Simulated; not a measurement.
# Bands of honeycomb SnS monolayer along high-symmetry lines

Honeycomb SnS monolayer, with a = 3.716 Å in the plane. The plot shows bands taken from a PBE calculation by the program (a plane-wave cutoff of 420 eV and 12 × 12 × 1 k-points). Zero is the top of the valence band.

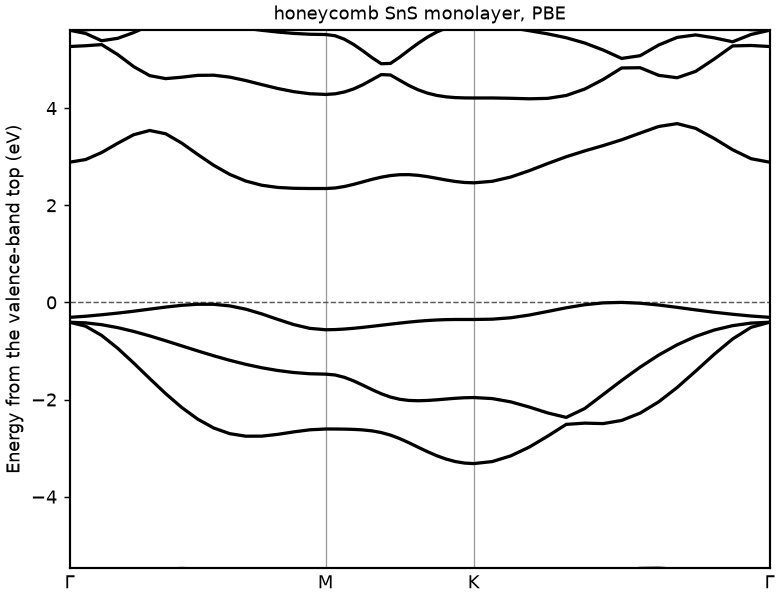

On the lines shown, the highest filled state is between K and Γ (about 50 % of the way from K), the lowest empty one at M. That makes an indirect gap of 2.35 eV. Vertical transitions start at 2.64 eV, between M and Γ (about 31 % of the way from M). The uppermost set of filled bands, three in number, spans 3.3 eV on these lines. Gaps from PBE tend to fall short of measured ones, often by a third or more. Spin–orbit coupling is left out.

The run (SCF, bands and DOS, PBE-D3(BJ), SnS, 2 atoms, k-mesh 12×12×1, cutoff 420 eV) took 30 s on 2 threads of Arm Neoverse N1, shared host.
